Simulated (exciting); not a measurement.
Consider TePt.

```yaml
crystal:
  lattice:
    - [6.49009, 0.00000, 0.00000]
    - [0.00000, 0.00000, -6.49009]
    - [0.00000, 6.49009, 0.00000]
  atoms:
    - { symbol: Pt, position: [0.50000, 0.50000, 0.00000] }
    - { symbol: Pt, position: [0.00000, 0.50000, 0.50000] }
    - { symbol: Pt, position: [0.00000, 0.00000, 0.00000] }
    - { symbol: Pt, position: [0.50000, 0.00000, 0.50000] }
    - { symbol: Te, position: [0.25000, 0.75000, 0.25000] }
    - { symbol: Te, position: [0.75000, 0.75000, 0.75000] }
    - { symbol: Te, position: [0.75000, 0.25000, 0.25000] }
    - { symbol: Te, position: [0.25000, 0.25000, 0.75000] }
```

Space group F-43m; a generated structure, not necessarily the stable one; built by placing these elements on a known structure type.

Level of theory: Kohn-Sham DFT of a periodic cell, PBEsol, all-electron LAPW+lo, shipped species files (exciting).

### What can the converged electron density and electron localisation function tell about the bonding?

Te–Pt (2.81 Å): ρ at the midpoint is about 0.39 e/Å³; the ELF peaks at about 0.55 in the valence shell of Te, 1.2 Å from its nucleus, and is about 0.45 at the midpoint.

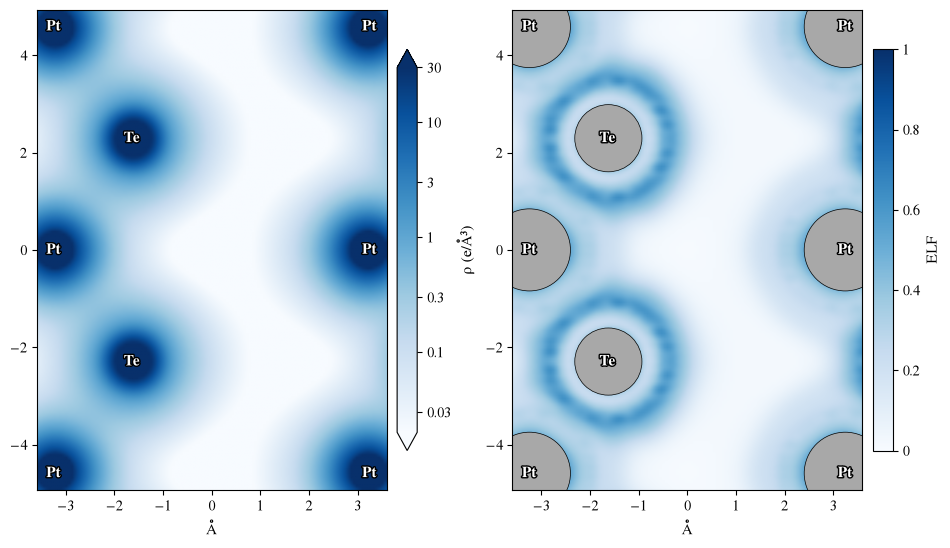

Computed electron density and electron localisation function on the (101) plane of the conventional cell, in this order. Grey discs cover the atomic cores in the ELF map. 

Cost: the PBEsol single point behind this (2 atoms in its input) took 2.4 min of wall time on one thread of Arm Neoverse V1. The command was `OMP_NUM_THREADS=1 exciting_smp`. The host was shared with other jobs.
